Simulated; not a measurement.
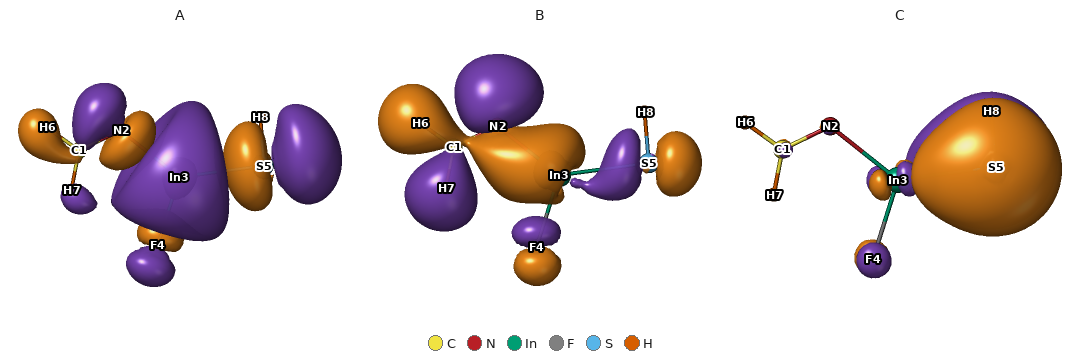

*CH₃FInNS (SMILES C=[N][In]([F])[SH]). Three frontier orbitals at ±0.06 Å⁻³ᐟ² (orange and purple are the two phases), in no order.*

Geometry: PBE0-D4/def2-TZVP; core potentials replace the inner electrons of In.

Computed with an electronic-structure code, RKS PBE0-D4/def2-TZVPP.

Input file:

```
crystal:
  periodic: [false, false, false]
  atoms:
    - {symbol: C, position_ang: [-1.787000, -0.106494, 0.660146]}
    - {symbol: N, position_ang: [-1.081448, -0.164710, -0.385329]}
    - {symbol: In, position_ang: [0.947848, 0.087617, -0.109336]}
    - {symbol: F, position_ang: [1.378149, 0.376755, 1.782904]}
    - {symbol: S, position_ang: [2.803446, 0.099829, -1.557253]}
    - {symbol: H, position_ang: [-2.875018, -0.234977, 0.565794]}
    - {symbol: H, position_ang: [-1.423348, 0.063249, 1.683272]}
    - {symbol: H, position_ang: [2.037372, -0.121269, -2.640208]}
basis:
  gaussian: {orbitals: def2-TZVPP}
hamiltonian: {xc: pbe0, dispersion: d4}
output: {orbitals: {seedname: orbitals}}
```

Run with:

```sh
dft run in.yaml --threads 4 --pin off --events-out ev --progress --plain --max-ram 10444MiB
```

Which picture is the HOMO−1, the HOMO and the LUMO?

C is the HOMO−1 (−8.04 eV). By Hirshfeld shares it lies mainly on S5 (about 85 %) and In3 (about 10 %); it changes sign across the molecular plane (π type). B is the HOMO (−7.14 eV). It lies mainly on N2 (about 55 %), C1 (about 15 %), In3 (about 10 %), H7 (about 5 %) and H6 (about 5 %); it is symmetric in the molecular plane (an in-plane orbital: σ, lone-pair or in-plane π type). A is the LUMO (−1.82 eV). It lies mainly on In3 (about 50 %), S5 (about 25 %), N2 (about 15 %) and F4 (about 5 %); it is symmetric in the molecular plane (an in-plane orbital: σ, lone-pair or in-plane π type).

What is the HOMO–LUMO gap?

5.32 eV between the orbital energies.

The PBE0-D4/def2-TZVPP single point behind this (8 atoms in its input) took 2.9 s (wall time) on 4 threads of Arm Neoverse V1. The host was shared, so the time is rough. The program was a development build.
